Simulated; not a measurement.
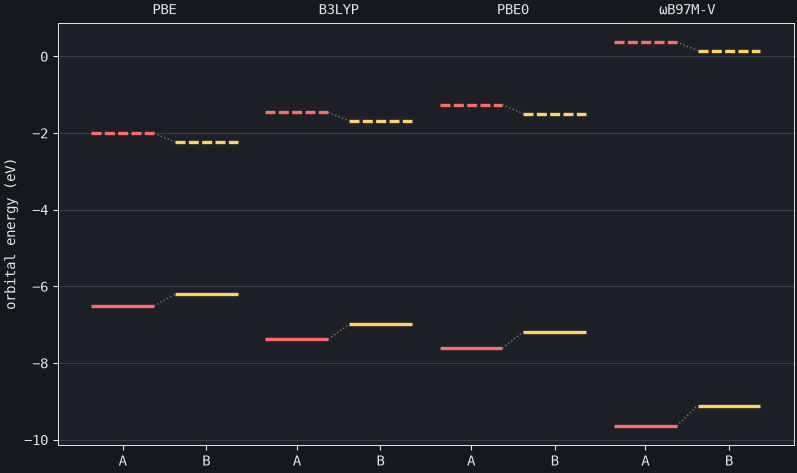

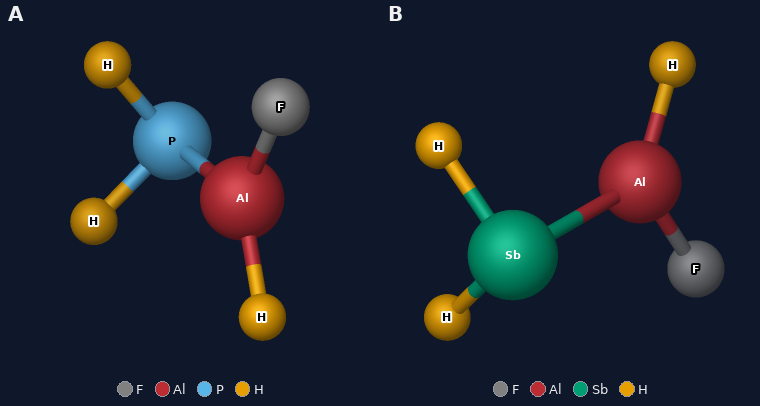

One change: A, AlPH₃F (SMILES [F][AlH][PH2]), becomes B, AlSbH₃F (SMILES [F][AlH][SbH2]). PH₂ on Al is replaced by SbH₂. HOMO (solid) and LUMO (dashed) computed in def2-TZVPP at PBE0-D4/def2-TZVP geometries, both minima by their frequencies, gas phase. Empty levels above zero depend strongly on the basis.

**What does the change do to HOMO and LUMO?**

PBE: the HOMO rises by 0.31 eV, the LUMO falls by 0.22 eV, and the separation goes from 4.51 to 3.97 eV. B3LYP: the HOMO rises by 0.39 eV, the LUMO falls by 0.22 eV, and the separation goes from 5.92 to 5.31 eV. PBE0: the HOMO rises by 0.43 eV, the LUMO falls by 0.24 eV, and the separation goes from 6.35 to 5.69 eV. ωB97M-V: the HOMO rises by 0.54 eV, the LUMO falls by 0.23 eV, and the separation goes from 10.02 to 9.26 eV.

**Do the functionals agree on the effect?**

They agree on the direction for both levels; the HOMO shift lies between 0.31 and 0.54 eV and the LUMO shift between −0.24 and −0.22 eV, while the separations themselves differ by up to 5.5 eV between functionals.

Known limits of this run: core potentials past krypton; spin-orbit coupling is left out, and with Sb it can shift these values.
